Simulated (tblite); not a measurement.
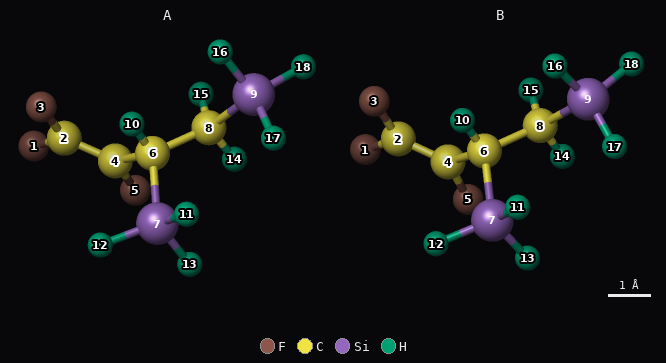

Two geometries of C4H9F3Si2, drawn at one scale. One is the start of a relaxation, the other its converged end. A ball-and-stick model, seen at a tilt.

Theory: GFN2-xTB geometry optimisation, gas phase in tblite 0.8.0. 

Which geometry has the lower energy?

Structure B is the relaxed one. H16 moves most after the best rigid fit: 0.41 Å. Largest moves by element: H 0.41 Å, F 0.30 Å, Si 0.13 Å, C 0.08 Å. Near-neighbour distances that change, for instance: C4–C6 1.519 → 1.486 Å, C2–F3 1.363 → 1.334 Å, C8–Si9 1.878 → 1.904 Å, Si7–H11 1.486 → 1.461 Å. Bond angles that change, for instance: F1–C2–F3 118.3° → 110.4°, F1–C2–C4 120.5° → 126.6°, Si7–C6–H10 105.3° → 109.3°. Over 110 geometry steps the energy falls by 5.08 kcal/mol. Cost: 1.5 s on 1 thread of Arm Neoverse N1 (shared host).
